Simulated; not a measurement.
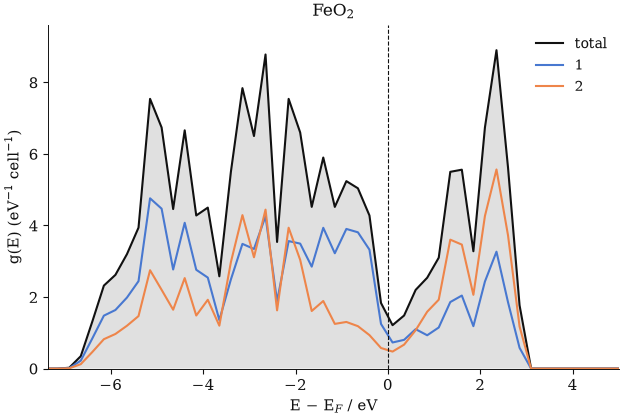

Density of states. Energies are counted from the Fermi level. The partial curves are projected on Löwdin-orthogonalised atomic shells.

Structure: FeO₂, space group P4_2/nmc (No. 137), 6 atoms in the cell.

Method: DFT with LDA, PAW plane waves, Ueff = 5.27 eV on Fe d, spin-polarised, 6×6×5 k mesh, 420 eV cutoff.

**The numbered curves are projections. Which is which? The candidates: Fe, O.**

1 is O; 2 is Fe.

**What is the density of states at the Fermi level?**

It is a metal. The density of states at the Fermi level isn't well fixed here: it changes fast, and within 0.3 eV it runs from 1.2 to 3.3 per eV and cell.

This magnetic state lies 4 meV an atom above the lowest one found. The structure was built from a prototype or by substitution, so it need not be a known phase. The atoms aren't at rest in this cell (largest force 0.5 eV/Å), so the relaxed material can differ. The cell is at −37 GPa in this functional.

The run behind this (6 atoms in its input) took 9.9 min on one thread of Intel Xeon Platinum 8375C (Ice Lake). The command was `dft run input.yaml --threads 1 --pin off --max-ram 2560MiB --backend cpu --events-out ev --progress --plain --runs-dir out`. The host was shared, so the time is rough. The program was a development build.
